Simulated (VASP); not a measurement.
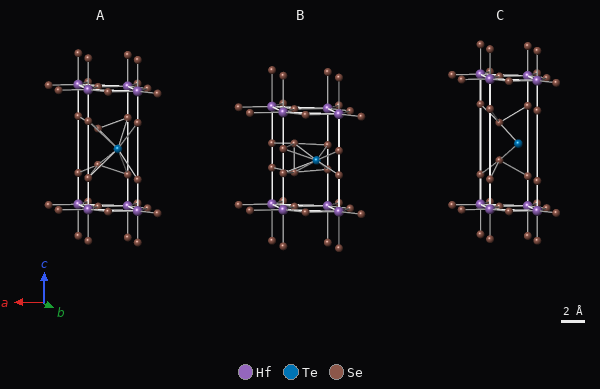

3 geometries from one relaxation of solid HfTeSe5 (a generated structure, set up in P-6m2), in shuffled order. Style: ball-and-stick. Shown: the cell of the calculation, from a free direction.

The run lets cell and atoms move.

All numbers below come from Kohn-Sham DFT of a periodic cell, PBE, VASP PAW PBE potentials, recommended (VASP 6.6.1). Set-up: plane-wave cutoff 520 eV; k-point mesh 3 × 3 × 2; occupations gaussian; smearing width 0.15 eV; no spin polarisation.

Q: Put them in the order of the run, from the start to the converged end.

A: B, A, C. They are steps 0, 7, 21, at +727 meV per atom, +117 meV per atom relative to the last. The largest moves relative to the cell, 1.66 Å, are those of Se atoms. Te and Hf stay in place. The drawn cell changes as follows: a = b 5.164 → 4.381 Å (−15.2 %), c 8.588 → 11.461 Å (+33.5 %); the volume changes by −3.9 %. Some distances before and after: Se–Se 2.153 → 6.195 Å, Se–Se 3.023 → 4.078 Å, Se–Te 3.170 → 3.999 Å, Se–Se 2.542 → 3.305 Å. Bonds break, among them: Se–Se (2.15 → 6.19 Å). Bond angles that change, for instance: Hf–Se–Se 86.3° → 119.7°, Se–Se–Se 119.6° → 97.5°. The space group stays P-6m2 (No. 187). After 21 geometry steps the energy has fallen by 727 meV per atom. The largest force component goes from 4.5 to 0.069 eV/Å. The pressure goes from 0.33 to 0.31 GPa.

Limits of the set-up: layers or molecules are held without a dispersion correction, so their spacing is unreliable.

The PBE cell relaxation behind this (7 atoms in its input) took 5.6 min of wall time on one MPI rank of Intel Xeon Platinum 8488C (Sapphire Rapids). Launch command: `mpirun -np 1 vasp_std > vasp.out`. The host was shared, so the time is rough.
